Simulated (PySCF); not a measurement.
C4H12OSi2 (SMILES [SiH3]O[SiH2]C1CCC1)

The calculation's input:

```
{"job": {"kind": "nmr", "xc": "PBE0", "basis": "pcSseg-1"}, "charge": 0, "multiplicity": 1}
Si    -3.299790     0.163531     0.437479
O     -2.061312    -0.736286    -0.084662
Si    -0.618956    -1.246197    -0.618335
C      0.521568     0.240065    -0.913352
C      1.984488    -0.130130    -1.223962
C      2.375032     0.288303     0.198556
C      1.003098     0.952251     0.368603
H     -2.777366     1.155565     1.377126
H     -4.207347    -0.782446     1.081458
H     -3.894654     0.805316    -0.733711
H     -0.102622    -2.118926     0.436901
H     -0.878628    -1.964701    -1.866734
H      0.079741     0.919761    -1.646181
H      2.431786     0.505124    -1.987511
H      2.172774    -1.170775    -1.483418
H      3.239875     0.944210     0.285084
H      2.512084    -0.564023     0.861194
H      0.467365     0.712637     1.286074
H      1.043060     2.035972     0.263421
```

Command:

```sh
OMP_NUM_THREADS=1 python probes_run.py task.json out
```

Geometry: GFN2-xTB.

Theory: PySCF, PBE0/pcSseg-1, SCF density, gas phase, non-relativistic.

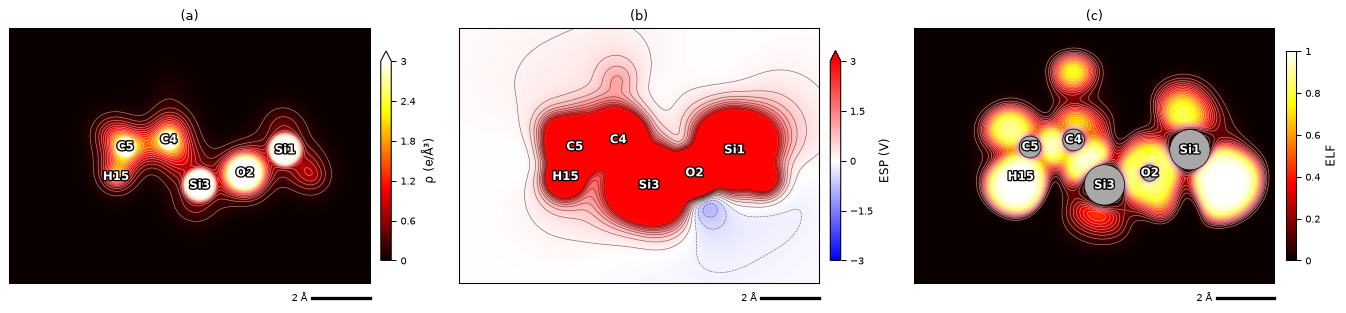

Figure 1. (a) electron density; (b) electrostatic potential; (c) ELF on the plane of atoms Si1, O2 and Si3. Grey discs cover the atomic cores in the ELF map.

Q: Describe what can be read from this map.

A: Atoms in the plane: Si, O, C and H.
C–C (1.54 Å): ρ at the midpoint is about 1.6 e/Å³; the ELF peaks at about 0.95 between the atoms (a covalent bond).
Si–O (1.62 Å): ρ is about 1.1 e/Å³ halfway; the ELF peaks at about 0.85 between the atoms (a short, strongly polar bond).
C–Si (1.90 Å): ρ is about 0.95 e/Å³ halfway; the ELF peaks at about 0.95 between the atoms; localised, covalent bonding.
C–H (1.09 Å): the density is about 2 e/Å³ at the midpoint; the ELF climbs to about 1 towards the hydrogen, as it does in any bond to H; an ordinary covalent bond to hydrogen.
The ELF also peaks beside O2, away from the bonds: lone-pair regions.
In this plane, outside the dense part of the molecule, the potential is most negative (−0.9 V) near O2.

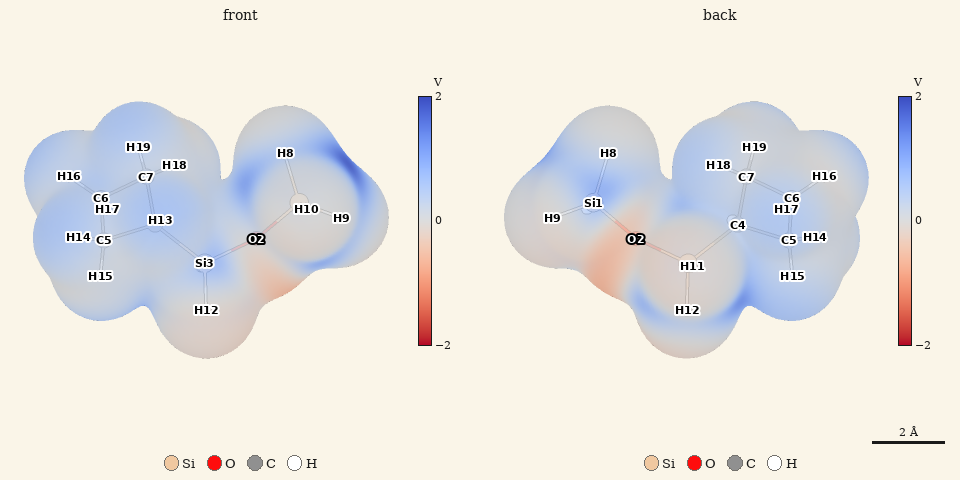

Figure 2. The molecular electrostatic potential painted on the density surface at 0.002 e/bohr³, seen from the front and from behind; the colour scale runs from red (negative) to blue (positive).

Q: Which sites attract a positive test charge, and which a negative one?

A: A positive charge is drawn to the negative regions and a negative charge to the positive ones. The most negative region (about −0.6 V) lies over O2, the most positive (about +1.5 V) over Si1.

The PBE0/pcSseg-1 NMR shielding run behind this (19 atoms in its input) needed 37 s on one thread of Arm Neoverse V1, with a peak memory of 1 GiB. The host was shared, so the time is rough.
